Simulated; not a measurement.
C$_{2}$H$_{7}$NSi

Input file:

```
crystal:
  periodic: [false, false, false]
  atoms:
    - {symbol: Si, position_ang: [-0.445455, 0.852923, -1.383506]}
    - {symbol: H, position_ang: [-0.469031, -0.542826, -0.520683]}
    - {symbol: H, position_ang: [0.675933, 0.782045, -2.347590]}
    - {symbol: H, position_ang: [-1.600862, 0.244119, -2.163818]}
    - {symbol: H, position_ang: [-1.066091, 2.141461, -0.973549]}
    - {symbol: N, position_ang: [0.893606, 1.138668, 0.145671]}
    - {symbol: C, position_ang: [0.449954, 0.070390, 0.465689]}
    - {symbol: C, position_ang: [0.398777, -0.979388, 1.499730]}
    - {symbol: H, position_ang: [0.706090, -1.940227, 1.083968]}
    - {symbol: H, position_ang: [-0.617187, -1.076856, 1.886939]}
    - {symbol: H, position_ang: [1.074368, -0.690309, 2.307149]}
basis:
  gaussian: {orbitals: def2-TZVPP}
hamiltonian: {xc: pbe0, dispersion: d4}
output: {orbitals: {seedname: orbitals}}
```

Launched as:

```sh
dft run in.yaml --threads 4 --pin off --events-out ev --progress --plain --max-ram 9574MiB
```

A transition-state structure; geometry: PBE0-D4/def2-TZVP.

Computed with an electronic-structure code, RKS PBE0-D4/def2-TZVPP.

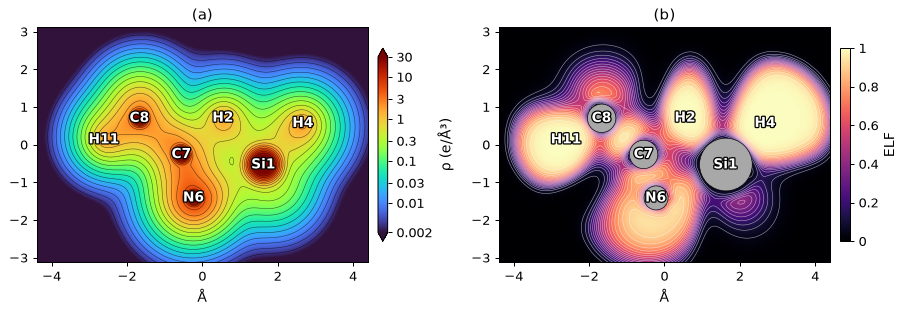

Figure 1. (a) total electron density; (b) ELF on the plane of atoms Si1, N6 and C7. Grey discs cover the atomic cores in the ELF map.

Q: Describe what can be read from this map.

A: The plane passes through Si, H, N and C nuclei.
C–N (1.20 Å): ρ at the midpoint is about 3.4 e/Å³; the ELF peaks at about 0.85 between the atoms (a multiple bond).
C–C (1.47 Å): ρ is about 1.8 e/Å³ halfway; the ELF peaks at about 0.95 between the atoms, as expected for a covalent bond.
Si–N (2.05 Å): ρ at the midpoint is about 0.56 e/Å³, with its minimum of 0.44 e/Å³ about 0.8 Å from Si; the ELF peaks at about 0.85 in the valence shell of N, 0.6 Å from its nucleus, and is about 0.65 at the midpoint.
C–H (1.09 Å): ρ is about 2 e/Å³ halfway; the ELF climbs to about 1 towards the hydrogen, as it does in any bond to H: an ordinary covalent bond to hydrogen.
The ELF also peaks beside N6, away from the bonds: lone-pair regions.

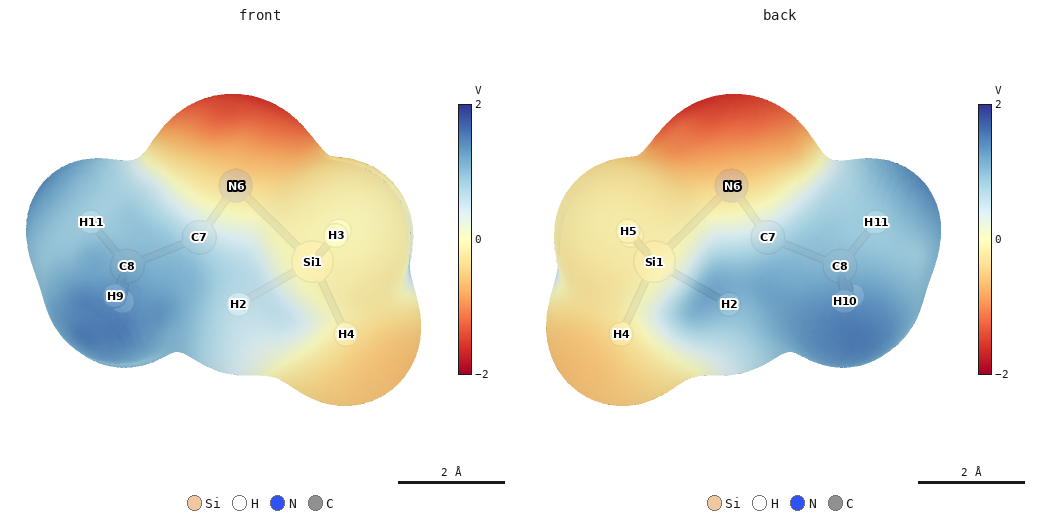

Figure 2. The electrostatic potential painted on the density surface at 0.002 e/bohr³, seen from the front and from behind; the colour scale runs from red (negative) to blue (positive).

Q: Describe the electrostatic potential map.

A: The most negative region (about −1.6 V) lies over N6, the most positive (about +1.5 V) over H9 and H10. N6 is a likely acceptor of a hydrogen bond.

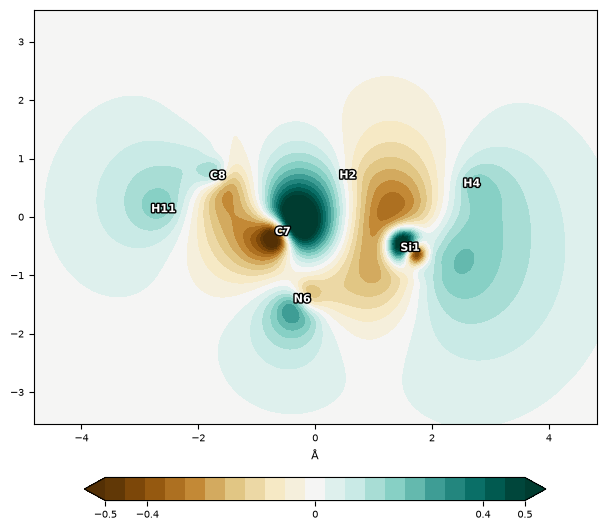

Figure 3. The LUMO on the plane of atoms Si1, N6 and C7 (values in Å⁻³ᐟ²; the overall sign is arbitrary).

Q: Where does this orbital lie, and at what energy?

A: Its weight (Hirshfeld) is mainly on Si1 (about 35 %), C7 (about 25 %), N6 (about 5 %), H4 (about 5 %), C8 (about 5 %) and H2 (about 5 %). Its energy is −0.82 eV.

The PBE0-D4/def2-TZVPP run behind this (11 atoms in its input) needed 2.3 s on 4 threads of Arm Neoverse V2. The host was shared, so the time is rough. The program was a development build.
